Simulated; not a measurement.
A series of calculations on C3H10Si and related structures

### Relaxation

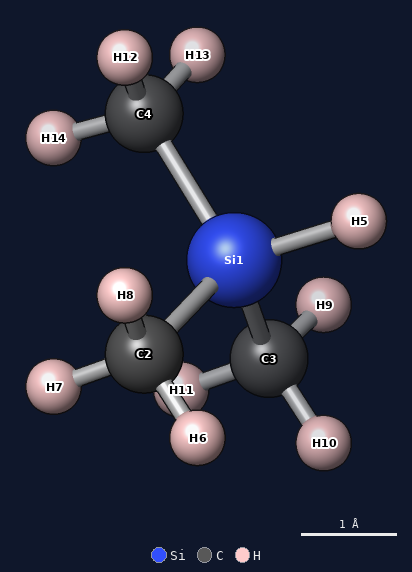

This is the input geometry for a relaxation of C3H10Si. The picture is a ball-and-stick view, seen from a free direction.



Theory: RKS PBE0-D4/def2-TZVP.

The input:
```yaml
crystal:
  periodic: [false, false, false]
  atoms:
    - {symbol: Si, position_ang: [-0.393707, 0.152681, -0.560045]}
    - {symbol: C, position_ang: [0.275213, -1.593803, -0.528877]}
    - {symbol: C, position_ang: [-1.619564, 0.371658, -1.961510]}
    - {symbol: C, position_ang: [-1.178645, 0.581537, 1.082665]}
    - {symbol: H, position_ang: [0.746239, 1.095486, -0.804157]}
    - {symbol: H, position_ang: [0.782773, -1.846936, -1.463080]}
    - {symbol: H, position_ang: [-0.532598, -2.315923, -0.379620]}
    - {symbol: H, position_ang: [0.985633, -1.702951, 0.294163]}
    - {symbol: H, position_ang: [-1.996807, 1.396712, -2.000586]}
    - {symbol: H, position_ang: [-1.160450, 0.146291, -2.927413]}
    - {symbol: H, position_ang: [-2.476775, -0.295696, -1.834688]}
    - {symbol: H, position_ang: [-0.450863, 0.447218, 1.886578]}
    - {symbol: H, position_ang: [-1.531907, 1.615608, 1.101860]}
    - {symbol: H, position_ang: [-2.034137, -0.069048, 1.285527]}
basis:
  gaussian: {orbitals: def2-TZVP}
hamiltonian: {xc: pbe0, dispersion: d4}
relax: {f_tol: 0.005, max_steps: 200}
```

Command:
```bash
dft run in.yaml --threads 4 --pin off --events-out ev --progress --plain --max-ram 46080MiB --backend cuda --devices 0, --max-vram 37GiB
```

Q: Where does the relaxation end?

A: Over 3 geometry steps the energy falls by 0.34 kJ/mol. Largest force component: 0.21 eV/Å at the start, 0.0019 eV/Å at the end. The largest moves after the best rigid fit, 0.039 Å, are those of H8 and H12. By element the largest moves are H 0.039 Å, Si 0.012 Å, C 0.006 Å. Some distances before and after: Si1–H5 1.499 → 1.494 Å.

The structure at the end:

```xyz
14

Si   -0.3842    0.1602   -0.5615
C     0.2743   -1.5936   -0.5319
C    -1.6164    0.3705   -1.9571
C    -1.1806    0.5832    1.0807
H     0.7593    1.0945   -0.7910
H     0.7640   -1.8474   -1.4755
H    -0.5350   -2.3112   -0.3705
H     1.0046   -1.7265    0.2702
H    -1.9953    1.3948   -1.9975
H    -1.1595    0.1445   -2.9238
H    -2.4718   -0.2983   -1.8262
H    -0.4683    0.4772    1.9027
H    -1.5486    1.6123    1.0876
H    -2.0282   -0.0773    1.2846
```

### Relaxation

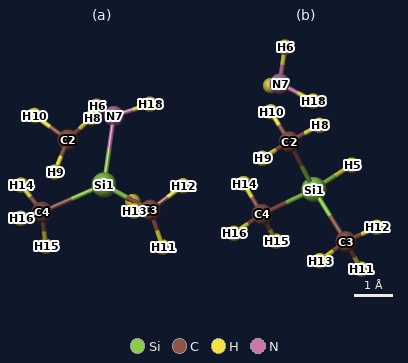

The structure of C$_{3}$H$_{13}$NSi (started from a transition state, displaced along its imaginary mode) before (left) and after (right) a relaxation, at one scale.

The picture is a ball-and-stick view, seen at a tilt.

Theory: RKS PBE0-D4/def2-TZVP.

The input:
```yaml
crystal:
  periodic: [false, false, false]
  atoms:
    - {symbol: Si, position_ang: [-0.142835, 0.593904, -0.041759]}
    - {symbol: C, position_ang: [0.215139, -1.648481, 0.046674]}
    - {symbol: C, position_ang: [-0.532973, 0.452455, -1.856351]}
    - {symbol: C, position_ang: [-1.339284, 0.459971, 1.378266]}
    - {symbol: H, position_ang: [0.026675, 2.165738, -0.014071]}
    - {symbol: H, position_ang: [1.636295, -0.425968, 0.472125]}
    - {symbol: N, position_ang: [1.736048, 0.467809, 0.459210]}
    - {symbol: H, position_ang: [0.838818, -2.141784, -0.730919]}
    - {symbol: H, position_ang: [-0.817694, -1.923807, -0.167213]}
    - {symbol: H, position_ang: [0.484055, -2.198561, 0.982101]}
    - {symbol: H, position_ang: [-1.229962, 1.233074, -2.162984]}
    - {symbol: H, position_ang: [0.385064, 0.588607, -2.436801]}
    - {symbol: H, position_ang: [-0.931249, -0.533272, -2.079424]}
    - {symbol: H, position_ang: [-0.780461, 0.406612, 2.319144]}
    - {symbol: H, position_ang: [-2.003944, 1.321207, 1.431952]}
    - {symbol: H, position_ang: [-1.906842, -0.464656, 1.285708]}
    - {symbol: H, position_ang: [1.974203, 0.863128, 1.363755]}
    - {symbol: H, position_ang: [2.388748, 0.784125, -0.249313]}
basis:
  gaussian: {orbitals: def2-TZVP}
hamiltonian: {xc: pbe0, dispersion: d4}
relax: {f_tol: 0.005, max_steps: 200}
```

Command:
```bash
dft run in.yaml --threads 4 --pin off --events-out ev --progress --plain --max-ram 46080MiB --backend cuda --devices 0, --max-vram 37GiB
```

Summarise the run.

The atom that moves furthest after the best rigid fit is H6 (2.13 Å). By element the largest moves are H 2.13 Å, N 1.58 Å, C 0.96 Å, Si 0.74 Å. Among the contacts that change: Si1–H6 2.114 → 4.335 Å, Si1–N7 1.949 → 3.663 Å, Si1–C2 2.273 → 1.870 Å, H6–N7 0.899 → 1.013 Å. New bonds form, among them: Si1–C2 (2.27 → 1.87 Å). Bonds break, among them: Si1–N7 (1.95 → 3.66 Å). Bond angles that change, for instance: C3–Si1–C4 127.1° → 110.8°, C4–Si1–H5 97.3° → 108.5°, C3–Si1–H5 96.6° → 107.6°. The energy falls by 2.469 eV in 42 accepted moves (44 points after the start). The largest force component goes from 7.7 to 0.0018 eV/Å. The line search rejected the trial steps at points 15, 19 of the run, counted from 0. The run took about 70 s of wall time on a shared GPU.

### Reaction

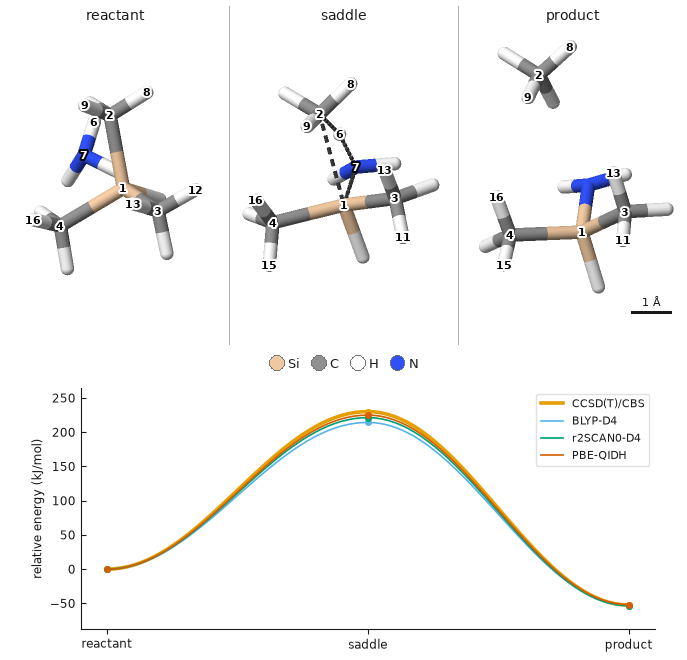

A reaction step of C3H13NSi, with its energy diagram. Style: stick. Shown at a tilt. Dashed sticks mark bonds that form or break.

Stationary points at PBE0-D4/def2-TZVP, single-point energies with CCSD(T)/CBS, BLYP-D4, r2SCAN0-D4, PBE-QIDH (def2-TZVPP where no basis is named). The energies are electronic, without zero-point or thermal terms, and both ends are the minima reached downhill from the saddle, with any fragments still in contact. CCSD(T)/CBS stands for a frozen-core estimate: MP2 correlation extrapolated from def2-TZVPP and def2-QZVPP, CCSD(T) minus MP2 from the smaller set.

**Describe the step and its energetics.**

Counted by bonded pieces, the reactant holds C₃H₁₀Si + NH₃ and the product holds CH₄ + C₂H₉NSi. From the reactant over the saddle to the product, bonds form: N–Si (3.66 → 1.89 → 1.73 Å), C–H (4.01 → 1.59 → 1.09 Å). Bonds break: C–Si (1.87 → 2.43 → 4.23 Å), H–N (1.01 → 1.14 → 2.73 Å). The saddle has one imaginary mode, 965i cm⁻¹. With CCSD(T)/CBS the barrier is 230.2 kJ/mol from the reactant and 282.5 kJ/mol from the product, and the product lies 52.3 kJ/mol below the reactant.

```csv
level,barrier from the reactant (kJ/mol),barrier from the product (kJ/mol),the product less the reactant (kJ/mol)
CCSD(T)/CBS,230.2,282.5,−52.3
BLYP-D4,214.4,267.6,−53.2
r2SCAN0-D4,221.4,274.7,−53.3
PBE-QIDH,225.1,276.8,−51.7
```

Against CCSD(T)/CBS, PBE-QIDH comes closest on the barrier from the reactant (−5.1 kJ/mol) and BLYP-D4 misses most (−15.8 kJ/mol).

Limits of the set-up: the start holds two separate molecules, 2.3 Å apart at their closest, whose relative position is a soft coordinate.

Hardware for the timed runs behind this: one NVIDIA H100 GPU, with 4 threads of AMD EPYC 7R13. The hosts and some GPUs were shared, and the program was a development build.
